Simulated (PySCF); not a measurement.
## Geometry relaxation of C$_{4}$H$_{6}$F$_{2}$

C$_{4}$H$_{6}$F$_{2}$, computed with PBE0-D3(BJ)/def2-SVP geometry optimisation, gas phase (PySCF 2.14.0).

It belongs to a series of runs on one base structure; here: constitutional isomer.

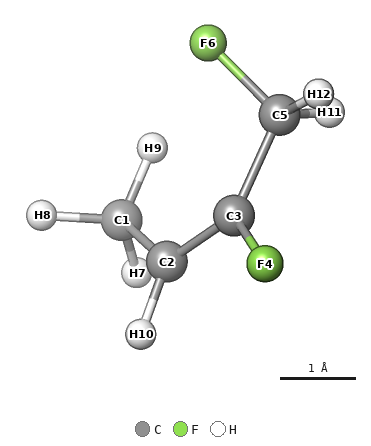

Figure 1. The structure as given in the input (ball-and-stick view, seen at a tilt; atoms are numbered from 1 in the order of the input).

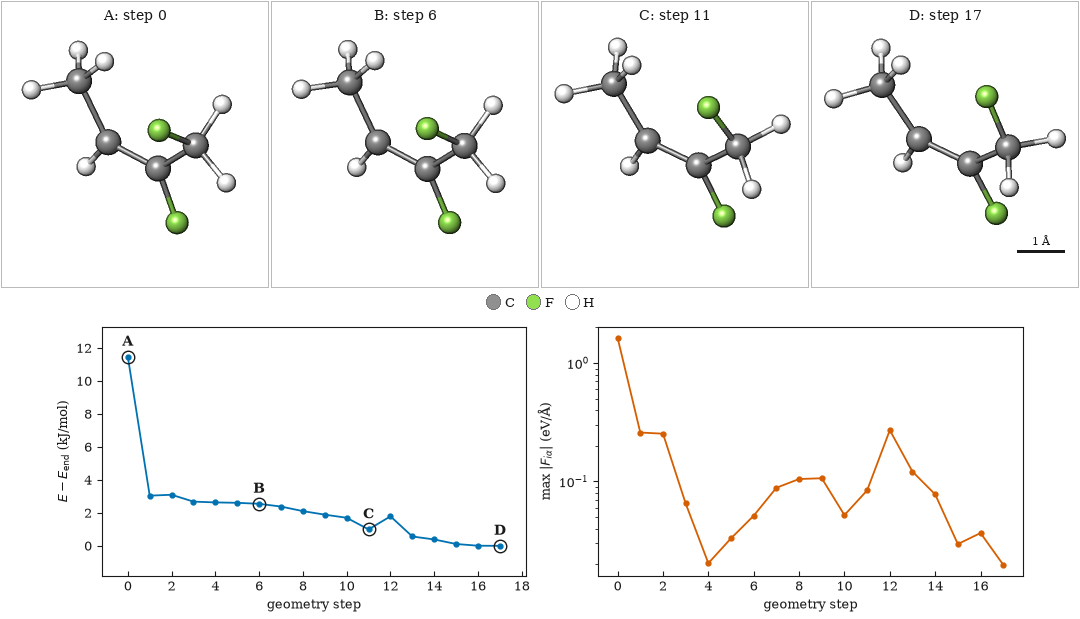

Figure 2. Frames of the relaxation (ball-and-stick view, seen at a tilt) above the curves, on which the letters mark them (steps are counted from 0).

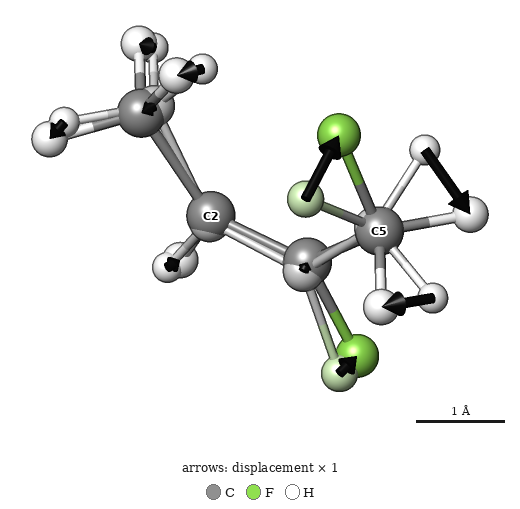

Figure 3. Start (faint) and end (solid) with the displacements as black arrows, at true length (ball-and-stick view, seen at a tilt). The two geometries are laid on each other by the best rigid fit. After 17 geometry steps the energy has fallen by 11.5 kJ/mol. Largest force component: 1.6 eV/Å at the start, 0.02 eV/Å at the end. The largest moves after the best rigid fit, 0.91 Å, are those of F6 and H11. Largest moves by element: F 0.91 Å, H 0.90 Å, C 0.18 Å. Distances before and after: C1–C2 1.521 → 1.492 Å, C5–H11 1.080 → 1.105 Å, C1–H9 1.072 → 1.095 Å, C1–H8 1.083 → 1.102 Å. Among the angles that change: F4–C3–C5 114.5° → 107.9°, C2–C3–C5 128.2° → 132.7°, C3–C5–H11 112.5° → 108.5°. (Atoms are counted from 1 in the order of the input.)

The input and output of the run follow.

## The input
```
{"job": {"xc": "PBE0", "basis": "def2-SVP", "d3": "d3bj", "grid": 1, "shake": 0.01, "kind": "geom"}, "charge": 0, "multiplicity": 1}
C      1.576270    -0.399310    -0.249500
C      0.634680     0.794510    -0.231190
C     -0.681070     0.748240    -0.004330
F     -1.347450     1.906300    -0.022640
C     -1.525980    -0.449220     0.288340
F     -0.998590    -1.205110     1.307220
H      2.073090    -0.424680    -1.216380
H      2.333920    -0.253350     0.510370
H      1.025410    -1.299510    -0.060260
H      1.083400     1.764660    -0.401110
H     -1.627940    -1.102560    -0.565560
H     -2.506050    -0.108230     0.636020
```

The first line tells a small driver script what to run in PySCF; the rest is the geometry in Å.

Command:
```bash
OMP_NUM_THREADS=1 python <driver script> task.json out
```

## Output
```
step   0  E = -355.04475179  max force = 0.031800
step   1  E = -355.04796074  max force = 0.005041
step   2  E = -355.04794061  max force = 0.004929
step   3  E = -355.04809902  max force = 0.001268
step   4  E = -355.04811728  max force = 0.000396
step   5  E = -355.04812654  max force = 0.000644
step   6  E = -355.04814931  max force = 0.001000
step   7  E = -355.04821335  max force = 0.001722
step   8  E = -355.04831873  max force = 0.002040
step   9  E = -355.04840011  max force = 0.002071
step  10  E = -355.04847213  max force = 0.001011
step  11  E = -355.04874111  max force = 0.001636
step  12  E = -355.04843866  max force = 0.005274
step  13  E = -355.04890470  max force = 0.002356
step  14  E = -355.04897336  max force = 0.001512
step  15  E = -355.04907803  max force = 0.000575
step  16  E = -355.04911790  max force = 0.000714
step  17  E = -355.04912042  max force = 0.000385
optimisation converged
```

## Trajectory as extended XYZ (Å, eV, eV/Å), 18 frames, from step=0 to step=17
```
12
Properties=species:S:1:pos:R:3:forces:R:3 step=0 energy=-9661.25979
C     1.5763   -0.3993   -0.2495   -1.0184   1.6352  -0.2275
C     0.6347    0.7945   -0.2312    0.2664  -1.2183   0.1347
C    -0.6811    0.7482   -0.0043    0.8532   0.2360  -0.1946
F    -1.3475    1.9063   -0.0226   -0.5655   0.1103   0.0389
C    -1.5260   -0.4492    0.2883    0.0851   0.3463   0.9642
F    -0.9986   -1.2051    1.3072    0.2983  -0.1353   0.1007
H     2.0731   -0.4247   -1.2164    0.2697  -0.2439  -0.3949
H     2.3339   -0.2534    0.5104    0.4649  -0.1047   0.4539
H     1.0254   -1.2995   -0.0603   -0.1996  -0.9038   0.1445
H     1.0834    1.7647   -0.4011    0.0305   0.4722  -0.0399
H    -1.6279   -1.1026   -0.5656   -0.1700  -0.3579  -0.7279
H    -2.5061   -0.1082    0.6360   -0.3144   0.1640  -0.2522
12
Properties=species:S:1:pos:R:3:forces:R:3 step=1 energy=-9661.34712
C     1.5189   -0.6057   -0.3854   -0.0183  -0.0563   0.0625
C     0.6401    0.5976   -0.3643   -0.0103   0.2213   0.0224
C    -0.6537    0.6052   -0.0507   -0.1933  -0.1608   0.0520
F    -1.3686    1.7422   -0.0862    0.1404  -0.0027  -0.0182
C    -1.4944   -0.5734    0.3510    0.0373  -0.0948  -0.2592
F    -0.9085   -1.3040    1.3544   -0.0331   0.0334  -0.0035
H     2.0204   -0.7021   -1.3625   -0.0084  -0.0292   0.0218
H     2.3146   -0.5086    0.3741   -0.0239  -0.0505  -0.0490
H     0.9674   -1.5344   -0.1690    0.0969   0.1117  -0.0283
H     1.0836    1.5723   -0.6014   -0.0005  -0.0574  -0.0222
H    -1.6532   -1.2500   -0.5147    0.0074   0.0902   0.1627
H    -2.4764   -0.2020    0.6829    0.0059  -0.0049   0.0591
12
Properties=species:S:1:pos:R:3:forces:R:3 step=2 energy=-9661.34657
C     1.5313   -0.5984   -0.3850   -0.0014   0.0349  -0.0037
C     0.6381    0.5963   -0.3636    0.0934  -0.2209   0.0438
C    -0.6562    0.5877   -0.0498    0.1348   0.1622  -0.0792
F    -1.3293    1.7482   -0.0909   -0.2534  -0.0332   0.0534
C    -1.5116   -0.5797    0.3494    0.0090   0.0612  -0.0426
F    -0.9355   -1.3153    1.3538    0.0341  -0.0061   0.0036
H     2.0269   -0.6970   -1.3643    0.0022  -0.0184  -0.0054
H     2.3324   -0.4978    0.3660    0.0059  -0.0024  -0.0056
H     0.9947   -1.5297   -0.1634   -0.0084  -0.0047   0.0032
H     1.0710    1.5721   -0.6090   -0.0208  -0.0136   0.0140
H    -1.6867   -1.2546   -0.5077    0.0083   0.0197   0.0178
H    -2.4848   -0.1947    0.6926   -0.0037   0.0213   0.0005
12
Properties=species:S:1:pos:R:3:forces:R:3 step=3 energy=-9661.35088
C     1.5265   -0.6010   -0.3832   -0.0077   0.0268  -0.0101
C     0.6388    0.5979   -0.3638    0.0173  -0.0645   0.0370
C    -0.6563    0.5953   -0.0513    0.0483   0.0534  -0.0405
F    -1.3493    1.7450   -0.0857   -0.0652  -0.0202   0.0019
C    -1.5040   -0.5766    0.3467   -0.0109   0.0257  -0.0152
F    -0.9217   -1.3099    1.3494    0.0224  -0.0192   0.0145
H     2.0225   -0.7036   -1.3619   -0.0011  -0.0111  -0.0060
H     2.3275   -0.5038    0.3681    0.0039   0.0022  -0.0017
H     0.9852   -1.5292   -0.1611   -0.0055  -0.0074   0.0041
H     1.0760    1.5714   -0.6099   -0.0030  -0.0005   0.0079
H    -1.6761   -1.2510   -0.5107    0.0011   0.0037   0.0045
H    -2.4789   -0.1973    0.6916    0.0005   0.0113   0.0036
12
Properties=species:S:1:pos:R:3:forces:R:3 step=4 energy=-9661.35138
C     1.5232   -0.6016   -0.3833    0.0065   0.0050   0.0037
C     0.6396    0.5996   -0.3622    0.0026  -0.0021   0.0176
C    -0.6561    0.5982   -0.0533   -0.0058   0.0034  -0.0204
F    -1.3585    1.7419   -0.0922   -0.0015  -0.0039  -0.0029
C    -1.4998   -0.5755    0.3474   -0.0044   0.0035  -0.0043
F    -0.9132   -1.3072    1.3497    0.0031  -0.0021   0.0008
H     2.0179   -0.7064   -1.3625   -0.0046  -0.0029  -0.0024
H     2.3253   -0.5075    0.3674    0.0046  -0.0012  -0.0036
H     0.9789   -1.5282   -0.1610    0.0021   0.0000   0.0038
H     1.0791    1.5724   -0.6066   -0.0006  -0.0008  -0.0019
H    -1.6715   -1.2513   -0.5088   -0.0059   0.0005   0.0010
H    -2.4749   -0.1972    0.6935    0.0042   0.0006   0.0087
12
Properties=species:S:1:pos:R:3:forces:R:3 step=5 energy=-9661.35163
C     1.5265   -0.6015   -0.3821   -0.0113  -0.0096   0.0041
C     0.6390    0.5968   -0.3619    0.0062   0.0331   0.0028
C    -0.6573    0.5976   -0.0552   -0.0024  -0.0311  -0.0027
F    -1.3603    1.7408   -0.0954    0.0155   0.0016  -0.0162
C    -1.5024   -0.5742    0.3477   -0.0012  -0.0026   0.0156
F    -0.9125   -1.3093    1.3460    0.0011  -0.0005  -0.0056
H     2.0168   -0.7086   -1.3634   -0.0047   0.0006  -0.0021
H     2.3320   -0.5032    0.3643    0.0012   0.0067  -0.0027
H     0.9861   -1.5291   -0.1545   -0.0022  -0.0024   0.0049
H     1.0773    1.5694   -0.6093    0.0032   0.0072   0.0017
H    -1.6810   -1.2485   -0.5081   -0.0079  -0.0013  -0.0059
H    -2.4740   -0.1931    0.7002    0.0026  -0.0016   0.0061
12
Properties=species:S:1:pos:R:3:forces:R:3 step=6 energy=-9661.35225
C     1.5267   -0.6009   -0.3762    0.0033  -0.0301  -0.0141
C     0.6395    0.5975   -0.3637   -0.0167   0.0370  -0.0135
C    -0.6579    0.5973   -0.0619    0.0030  -0.0359   0.0295
F    -1.3656    1.7372   -0.1072    0.0246   0.0124  -0.0394
C    -1.5019   -0.5730    0.3475    0.0125  -0.0136   0.0514
F    -0.8971   -1.3185    1.3297   -0.0153   0.0012  -0.0102
H     2.0035   -0.7230   -1.3625    0.0030   0.0042  -0.0014
H     2.3424   -0.4936    0.3577   -0.0016   0.0166  -0.0018
H     0.9890   -1.5250   -0.1291   -0.0025   0.0056   0.0034
H     1.0764    1.5683   -0.6205    0.0042   0.0081   0.0137
H    -1.7013   -1.2409   -0.5081   -0.0141  -0.0017  -0.0190
H    -2.4637   -0.1883    0.7226   -0.0003  -0.0038   0.0015
12
Properties=species:S:1:pos:R:3:forces:R:3 step=7 energy=-9661.35399
C     1.5363   -0.5989   -0.3681    0.0069  -0.0607   0.0009
C     0.6399    0.5923   -0.3659   -0.0362   0.0619  -0.0516
C    -0.6600    0.5910   -0.0744    0.0177  -0.0757   0.0629
F    -1.3743    1.7252   -0.1485    0.0294   0.0217  -0.0450
C    -1.5086   -0.5697    0.3545    0.0458  -0.0368   0.0885
F    -0.8786   -1.3425    1.3002   -0.0346   0.0245  -0.0420
H     1.9820   -0.7475   -1.3657    0.0066   0.0126   0.0044
H     2.3744   -0.4639    0.3351   -0.0050   0.0228  -0.0033
H     1.0138   -1.5192   -0.0780   -0.0031   0.0174  -0.0025
H     1.0697    1.5620   -0.6389    0.0006   0.0082   0.0155
H    -1.7606   -1.2217   -0.4997   -0.0208   0.0080  -0.0240
H    -2.4439   -0.1699    0.7777   -0.0075  -0.0040  -0.0038
12
Properties=species:S:1:pos:R:3:forces:R:3 step=8 energy=-9661.35686
C     1.5561   -0.5933   -0.3558    0.0169  -0.0727   0.0300
C     0.6389    0.5816   -0.3739   -0.0414   0.0598  -0.0822
C    -0.6631    0.5755   -0.0924    0.0342  -0.1049   0.0746
F    -1.3854    1.7001   -0.2173    0.0054   0.0185  -0.0280
C    -1.5218   -0.5662    0.3698    0.0925  -0.0600   0.1033
F    -0.8580   -1.3923    1.2446   -0.0610   0.0726  -0.0739
H     1.9512   -0.7884   -1.3671    0.0104   0.0152   0.0113
H     2.4276   -0.4050    0.2923   -0.0085   0.0208  -0.0040
H     1.0646   -1.5038    0.0083   -0.0024   0.0230  -0.0182
H     1.0525    1.5506   -0.6749   -0.0073   0.0027   0.0094
H    -1.8683   -1.1815   -0.4793   -0.0222   0.0294  -0.0197
H    -2.4041   -0.1401    0.8740   -0.0167  -0.0044  -0.0027
12
Properties=species:S:1:pos:R:3:forces:R:3 step=9 energy=-9661.35907
C     1.5895   -0.5837   -0.3437    0.0087  -0.0208   0.0624
C     0.6356    0.5616   -0.3922   -0.0127   0.0118  -0.0699
C    -0.6663    0.5454   -0.1128    0.0399  -0.0882   0.0147
F    -1.3967    1.6553   -0.3093   -0.0570   0.0304   0.0297
C    -1.5427   -0.5616    0.3978    0.1065  -0.0528   0.0674
F    -0.8561   -1.4648    1.1682   -0.0395   0.0786  -0.0719
H     1.9254   -0.8416   -1.3627    0.0106   0.0057   0.0164
H     2.4935   -0.3173    0.2273   -0.0115  -0.0023   0.0034
H     1.1478   -1.4762    0.1144   -0.0063   0.0043  -0.0269
H     1.0206    1.5306   -0.7307   -0.0179  -0.0169  -0.0202
H    -2.0219   -1.1103   -0.4340    0.0010   0.0472  -0.0029
H    -2.3385   -0.1002    1.0059   -0.0217   0.0030  -0.0021
12
Properties=species:S:1:pos:R:3:forces:R:3 step=10 energy=-9661.36103
C     1.5898   -0.5838   -0.3431    0.0016   0.0000   0.0350
C     0.6334    0.5595   -0.4023   -0.0002  -0.0142  -0.0409
C    -0.6663    0.5431   -0.1139    0.0412  -0.0225   0.0250
F    -1.3977    1.6540   -0.3055   -0.0520   0.0065   0.0149
C    -1.5408   -0.5613    0.4025    0.0508  -0.0289   0.0219
F    -0.8515   -1.4726    1.1577   -0.0289   0.0462  -0.0461
H     1.9324   -0.8469   -1.3584    0.0112   0.0057   0.0112
H     2.4896   -0.3101    0.2308   -0.0059  -0.0084   0.0090
H     1.1475   -1.4746    0.1174    0.0001   0.0049  -0.0240
H     1.0153    1.5274   -0.7466   -0.0118  -0.0146  -0.0215
H    -2.0321   -1.0976   -0.4305    0.0002   0.0236   0.0106
H    -2.3295   -0.0999    1.0203   -0.0064   0.0016   0.0050
12
Properties=species:S:1:pos:R:3:forces:R:3 step=11 energy=-9661.36835
C     1.6133   -0.5739   -0.3342   -0.0225   0.0549  -0.0466
C     0.6223    0.5366   -0.4538    0.0177  -0.0363   0.0499
C    -0.6693    0.5157   -0.1339   -0.0137   0.0720  -0.0165
F    -1.4222    1.6097   -0.3566    0.0071  -0.0244  -0.0044
C    -1.5441   -0.5548    0.4407   -0.0820   0.0841  -0.0255
F    -0.8477   -1.5551    1.0494    0.0283  -0.0837   0.0127
H     1.9419   -0.9028   -1.3345    0.0135   0.0034  -0.0031
H     2.5164   -0.2287    0.1926    0.0035  -0.0169   0.0344
H     1.2046   -1.4396    0.1962    0.0071  -0.0226   0.0053
H     0.9727    1.4938   -0.8556    0.0057  -0.0080  -0.0339
H    -2.1793   -0.9872   -0.3550    0.0149  -0.0147   0.0068
H    -2.2184   -0.0767    1.1730    0.0204  -0.0078   0.0210
12
Properties=species:S:1:pos:R:3:forces:R:3 step=12 energy=-9661.36012
C     1.6578   -0.5536   -0.3266   -0.1322   0.0799  -0.1568
C     0.6027    0.4837   -0.5368    0.0570   0.0273   0.1209
C    -0.6740    0.4641   -0.1644   -0.2084   0.0832  -0.1808
F    -1.4608    1.5265   -0.4400    0.1349   0.0345  -0.0217
C    -1.5522   -0.5382    0.5093   -0.2206   0.2691   0.0797
F    -0.9409   -1.7020    0.8295    0.2604  -0.2712   0.0392
H     1.9609   -0.9976   -1.2896    0.0015  -0.0040  -0.0088
H     2.5617   -0.0913    0.0982    0.0014  -0.0326   0.0741
H     1.3198   -1.3620    0.3265   -0.0152  -0.0768   0.0895
H     0.8944    1.4095   -1.0444    0.0317  -0.0035  -0.0391
H    -2.4147   -0.7361   -0.1547    0.0582  -0.0419  -0.0270
H    -1.9644   -0.0659    1.4214    0.0313  -0.0640   0.0308
12
Properties=species:S:1:pos:R:3:forces:R:3 step=13 energy=-9661.37280
C     1.6218   -0.5653   -0.3266   -0.0085  -0.0070  -0.0618
C     0.6078    0.5157   -0.5079    0.0116   0.0225   0.0771
C    -0.6754    0.5023   -0.1566   -0.0816   0.0552  -0.0200
F    -1.4484    1.5811   -0.3948    0.0947  -0.0611  -0.0297
C    -1.5381   -0.5432    0.4759   -0.0946   0.1105   0.0048
F    -0.8501   -1.6346    0.9065    0.0462  -0.1211   0.0543
H     1.9673   -0.9434   -1.3034    0.0039   0.0198  -0.0124
H     2.5130   -0.1731    0.1880   -0.0005   0.0045   0.0209
H     1.2303   -1.4115    0.2465    0.0115  -0.0021   0.0012
H     0.9377    1.4513   -0.9724    0.0106   0.0088  -0.0244
H    -2.3044   -0.8610   -0.2540   -0.0219  -0.0106  -0.0154
H    -2.0713   -0.0811    1.3270    0.0285  -0.0194   0.0053
12
Properties=species:S:1:pos:R:3:forces:R:3 step=14 energy=-9661.37467
C     1.6258   -0.5637   -0.3318   -0.0142   0.0071  -0.0403
C     0.6054    0.5112   -0.5107    0.0193   0.0038   0.0677
C    -0.6776    0.4959   -0.1581   -0.0277   0.0606  -0.0218
F    -1.4468    1.5743   -0.4057    0.0331  -0.0416  -0.0069
C    -1.5407   -0.5429    0.4855   -0.0739   0.0778  -0.0171
F    -0.8561   -1.6415    0.9075    0.0285  -0.0679   0.0167
H     1.9764   -0.9326   -1.3103    0.0052   0.0127  -0.0078
H     2.5120   -0.1658    0.1874    0.0032  -0.0075   0.0175
H     1.2397   -1.4157    0.2365    0.0036  -0.0052   0.0013
H     0.9303    1.4472   -0.9786    0.0022  -0.0049  -0.0248
H    -2.3188   -0.8509   -0.2372   -0.0050  -0.0236   0.0082
H    -2.0596   -0.0784    1.3438    0.0258  -0.0112   0.0074
12
Properties=species:S:1:pos:R:3:forces:R:3 step=15 energy=-9661.37752
C     1.6302   -0.5579   -0.3412   -0.0083   0.0080  -0.0027
C     0.5964    0.5019   -0.5290    0.0179  -0.0058   0.0296
C    -0.6840    0.4852   -0.1668    0.0150   0.0222  -0.0149
F    -1.4568    1.5561   -0.4279   -0.0228   0.0138   0.0020
C    -1.5385   -0.5390    0.5112   -0.0095  -0.0068  -0.0095
F    -0.8647   -1.6711    0.8635   -0.0045   0.0112  -0.0223
H     2.0002   -0.9149   -1.3167    0.0038   0.0045  -0.0025
H     2.5022   -0.1479    0.1935    0.0052  -0.0099   0.0035
H     1.2521   -1.4185    0.2195   -0.0099  -0.0091  -0.0002
H     0.9085    1.4293   -1.0230   -0.0053  -0.0103  -0.0088
H    -2.3702   -0.8030   -0.1682    0.0091  -0.0184   0.0173
H    -1.9851   -0.0831    1.4133    0.0095   0.0005   0.0085
12
Properties=species:S:1:pos:R:3:forces:R:3 step=16 energy=-9661.37860
C     1.6298   -0.5550   -0.3474   -0.0041  -0.0003   0.0164
C     0.5893    0.4964   -0.5444    0.0085  -0.0012   0.0004
C    -0.6886    0.4813   -0.1732    0.0088  -0.0058  -0.0070
F    -1.4663    1.5471   -0.4392   -0.0163   0.0242   0.0021
C    -1.5329   -0.5349    0.5296    0.0160  -0.0362  -0.0025
F    -0.8721   -1.6934    0.8168   -0.0048   0.0367  -0.0135
H     2.0175   -0.9028   -1.3192   -0.0006   0.0000  -0.0014
H     2.4904   -0.1405    0.2028    0.0017  -0.0066  -0.0055
H     1.2523   -1.4220    0.2041   -0.0111  -0.0067  -0.0035
H     0.8935    1.4152   -1.0592   -0.0030  -0.0038   0.0030
H    -2.4060   -0.7615   -0.1093    0.0056  -0.0029   0.0077
H    -1.9168   -0.0927    1.4669   -0.0008   0.0026   0.0038
12
Properties=species:S:1:pos:R:3:forces:R:3 step=17 energy=-9661.37867
C     1.6256   -0.5587   -0.3478    0.0041  -0.0031   0.0122
C     0.5913    0.4998   -0.5400    0.0010  -0.0029  -0.0019
C    -0.6875    0.4865   -0.1717    0.0107  -0.0063   0.0005
F    -1.4632    1.5550   -0.4336   -0.0090   0.0058   0.0060
C    -1.5317   -0.5340    0.5256    0.0133  -0.0198  -0.0015
F    -0.8627   -1.6841    0.8259   -0.0109   0.0147  -0.0060
H     2.0171   -0.8977   -1.3211   -0.0005   0.0010  -0.0018
H     2.4855   -0.1553    0.2117    0.0003  -0.0029  -0.0044
H     1.2400   -1.4296    0.1920   -0.0017   0.0011  -0.0079
H     0.9005    1.4202   -1.0487   -0.0011  -0.0003   0.0026
H    -2.3955   -0.7741   -0.1207   -0.0028   0.0052   0.0015
H    -1.9293   -0.0910    1.4566   -0.0035   0.0075   0.0007
```

## Summary

```tsv
quantity	value
outcome	converged
total energy	−355.049120 hartree
dipole moment	0.10 D
point group	C1
hardware	1 CPU thread, shared host
wall time	75 s
peak memory	0.47 GiB
```

Hardware: one thread of Arm Neoverse V2. The machine was shared with other jobs.
